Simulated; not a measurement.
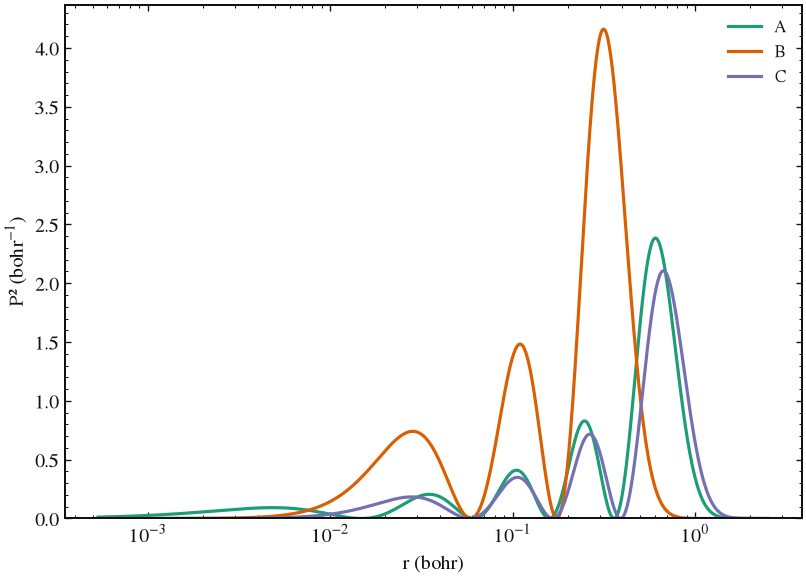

The plutonium ion Pu¹⁶⁺; electrons: [Xe] 4f14 5d10. Theory: scalar-relativistic Kohn-Sham, r2SCAN, spin-unpolarised, spherical densities, finite nucleus (computed with the in-house radial solver).

The plot shows the radial probability densities P² of 5p, 5s and 4p.

Which curve belongs to which orbital?

Answer. A is 5s; B is 4p; C is 5p. 4p: outer maximum at 0.315 bohr, ⟨r⟩ = 0.333 bohr, 2 nodes, eigenvalue −1451 eV; 5s: outer maximum at 0.607 bohr, ⟨r⟩ = 0.634 bohr, 4 nodes, eigenvalue −624.7 eV; 5p: outer maximum at 0.671 bohr, ⟨r⟩ = 0.705 bohr, 3 nodes, eigenvalue −507.3 eV.

The run behind this needed 0.11 s of wall time on one thread (processor not recorded).
